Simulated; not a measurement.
# Amorphous silicon: a cell of the computed structure

Amorphous silicon at 2.26 g/cm³. 132 atoms were held at 2500 K as a melt, then quenched to 300 K at 20 K/ps, with the modified Tersoff potential of Kumagai and co-workers (2007). After that the atoms were relaxed with PBE in the fixed cell. The density was set from the start. The frame is the periodic cell.

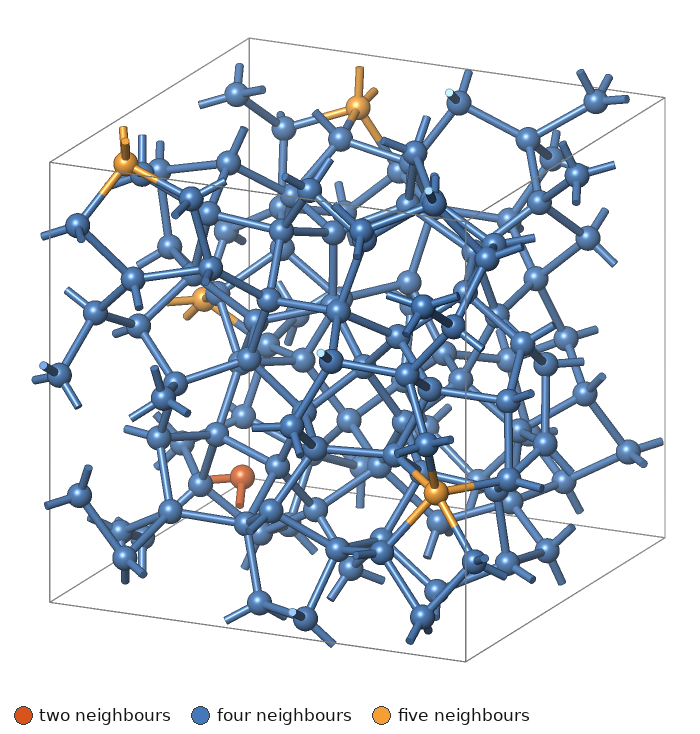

96 % of the atoms have four neighbours, 3 % five and 1 % two. Sticks that end in the air lead to the next copy of the cell.

Cost of the run (relaxation of atoms, PBE, Si, 132 atoms, k-mesh 1×1×1, cutoff 420 eV): 3.2 min of wall time on 4 threads of Arm Neoverse V2, shared host.
